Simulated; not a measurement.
# CH3P (phosphethene) at 6 levels

We compute a comparison of 6 runs (B3LYP/STO-3G, CAM-B3LYP/STO-3G, revPBE/STO-3G, wB97M-V/STO-3G, UMP2/STO-3G, FCI/STO-3G) of CH3P (phosphethene). 

The calculation is run with an electronic-structure code.

45 further runs of the same task are left out: 2 that didn't finish, 43 set aside as unsound or not needed.

## 1. Starting point

CH3P has 5 atoms, charge 0, and is taken as a singlet. SMILES: `C=P`. The P2–C1 distance was set to 4.158 Å, away from the relaxed value. At this shape a bond of the SMILES string is far longer than usual.

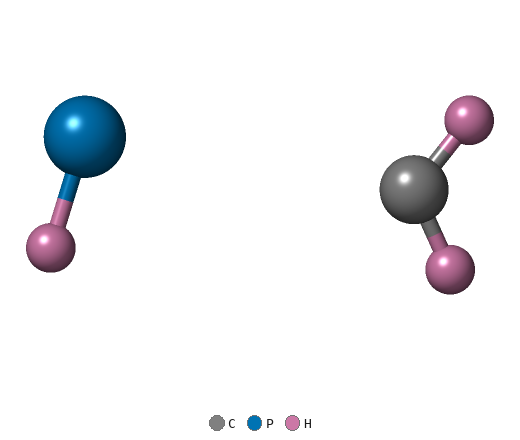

Viewed from a chosen angle; carbon grey, phosphorus blue, hydrogen pink.

## 2. The energy at B3LYP/STO-3G (run 1)

File input.yaml:

```yaml
crystal:
  periodic: [false, false, false]
  atoms:
    - {symbol: C, position_ang: [-1.656611, -2.397165, -0.629558]}
    - {symbol: P, position_ang: [0.745240, 0.776720, 0.571430]}
    - {symbol: H, position_ang: [-1.760571, -3.259825, 0.008582]}
    - {symbol: H, position_ang: [-2.201971, -2.431125, -1.557418]}
    - {symbol: H, position_ang: [0.550550, 1.598360, -0.554830]}
basis:
  gaussian: {orbitals: STO-3G}
accuracy: high
hamiltonian: {xc: {name: B3LYP}}
```

On the command line:

```sh
$ dft run input.yaml --threads 1 --pin off --max-ram 2610MiB --events-out events.jsonl --progress --plain --runs-dir runs
```

Log:

```text
Warning: RAYON_NUM_THREADS=1 ignored (pool sized by the plan → 1); use --threads N
Functional definition: B3LYP
  name "B3LYP"
  parameter a0 = 0.2
  parameter ax = 0.72
  parameter ac = 0.81
  exchange = (1 - a0 - ax)*slater_x + ax*b88_x + a0*exact_x
  correlation = (1 - ac)*vwn_rpa_c + ac*lyp_c
255 factors; integrals over basis functions are off by at most 6.8e-9 eV
mean field evaluation 1: about -10205.7246 eV, gradient 3.9e1 eV
mean field evaluation 2: about -10049.2565 eV, gradient 5.3e1 eV
mean field evaluation 4: about -10208.3486 eV, gradient 2.8e1 eV
mean field evaluation 8: about -10208.3306 eV, gradient 2.9e1 eV
mean field evaluation 16: about -10245.6571 eV, gradient 6.0e-1 eV
mean field evaluation 32: about -10245.6620 eV, gradient 6.3e-2 eV
mean field -10245.66227425 eV, -376.5211438195 hartree, gradient 2.2e-8 eV, S^2 0.000000; 3 other end points of the search recorded, 0 dependent functions left out
reference -10245.66230585 eV, -376.5211449805 hartree; 12, 12 occupied and 5, 5 virtual orbitals, 255 factors
Total energy: -10245.66230585 eV, -376.5211449805 hartree
```

It took 2.1 s on 1 thread of Arm Neoverse V1, shared host; peak memory 0.09 GiB.

## 3. A single-point energy at CAM-B3LYP/STO-3G (run 2)

File run.yaml:

```yaml
crystal:
  periodic: [false, false, false]
  atoms:
    - {symbol: C, position_ang: [-1.656611, -2.397165, -0.629558]}
    - {symbol: P, position_ang: [0.745240, 0.776720, 0.571430]}
    - {symbol: H, position_ang: [-1.760571, -3.259825, 0.008582]}
    - {symbol: H, position_ang: [-2.201971, -2.431125, -1.557418]}
    - {symbol: H, position_ang: [0.550550, 1.598360, -0.554830]}
basis:
  gaussian:
    orbitals: STO-3G
total_charge: 0
hamiltonian:
  xc: {name: CAM-B3LYP}
accuracy: high
```

On the command line:

```sh
$ dft run run.yaml --threads 1 --pin off --max-ram 2610MiB --events-out events.jsonl --progress --plain --runs-dir runs
```

Log, shortened:

```text
Warning: RAYON_NUM_THREADS=1 ignored (pool sized by the plan → 1); use --threads N
Functional definition: CAM-B3LYP
  name "CAM-B3LYP"
[...]
255 factors; integrals over basis functions are off by at most 6.8e-9 eV
138 factors; integrals over basis functions are off by at most 1.4e-9 eV
[...]
mean field -10244.20413576 eV, -376.4675582183 hartree, gradient 1.5e-8 eV, S^2 0.000000; 2 other end points of the search recorded, 0 dependent functions left out
reference -10244.20415120 eV, -376.4675587856 hartree; 12, 12 occupied and 5, 5 virtual orbitals, 255 factors
Total energy: -10244.20415120 eV, -376.4675587856 hartree
```

Run time: 1.8 s. Hardware: 1 thread of Arm Neoverse V1, shared host; peak memory 0.09 GiB.

Runs 3 to 5 aren't shown in full; the table further down has their settings and results.

## 4. The energy at FCI/STO-3G (run 6)

run.yaml, as its differences from that of step 3:

```diff
@@ -11,5 +11,5 @@
     orbitals: STO-3G
-total_charge: 0
-hamiltonian:
-  xc: {name: CAM-B3LYP}
+correlation:
+  method: fci
+  frozen_orbitals: {C: 1, H: 0, P: 5}
 accuracy: high
```

On the command line:

```sh
$ dft run run.yaml --threads 1 --pin off --max-ram 2610MiB --events-out events.jsonl --progress --plain --runs-dir runs
```

Log, shortened:

```text
Warning: RAYON_NUM_THREADS=1 ignored (pool sized by the plan → 1); use --threads N
Functional definition: HF
  name "HF"
[...]
255 factors; integrals over basis functions are off by at most 6.8e-9 eV
[...]
mean field -10223.66637693 eV, -375.7128095021 hartree, gradient 2.2e-8 eV, S^2 0.000000; 4 other end points of the search recorded, 0 dependent functions left out; unrestricted orbitals would lower it
[...]
unrestricted determinant -10226.26198019 eV, -375.8081961625 hartree, S^2 1.8349
6 core orbitals not correlated: weight in the atoms' cores, before any rotation towards them, 1.000 or more for the frozen orbitals, at most 0.000 for the correlated occupied ones
reference -10223.66637693 eV, -375.7128095021 hartree; 6, 6 occupied and 5, 5 virtual orbitals, 255 factors
state -10229.68566177 eV, -375.9340141401 hartree
Total energy: -10229.68566177 eV, -375.9340141401 hartree
```

Wall time 1.2 s (1 thread of Arm Neoverse V1, shared host).

## 5. The series

| run | level | frozen core orbitals | energy (Eh) | wall time |
| --- | --- | --- | --- | --- |
| 1 | B3LYP/STO-3G | – | -376.521145 | 2.1 s |
| 2 | CAM-B3LYP/STO-3G | – | -376.467559 | 1.8 s |
| 3 | revPBE/STO-3G | – | -376.447795 | 1.6 s |
| 4 | wB97M-V/STO-3G | – | -376.536017 | 23 s |
| 5 | UMP2/STO-3G | 6 | -375.912565 | 0.26 s |
| 6 | FCI/STO-3G | 6 | -375.934014 | 1.2 s |

## 6. Results

| quantity | value |
| --- | --- |
| run 6: total energy | -375.93401 Eh |
| run 6: correlation energy (6 core orbitals frozen) | -221.2 mEh |

**Reading.** Against full CI in this basis: UMP2 +21.4 mEh. Totals of different functionals can't be ranked against each other. In runs 1, 2, 3, 4, 5, 6 the basis is minimal, so the values are rough. In runs 1, 2, 3, 4 a closed-shell determinant meets a far-stretched bond, which it describes badly. Spin contamination of the reference: run 5 ⟨S²⟩ = 2.02. Where it is this large, the reference is a mixture of spin states, and values that rest on it are in doubt. All runs together took 30 s, the longest 23 s.
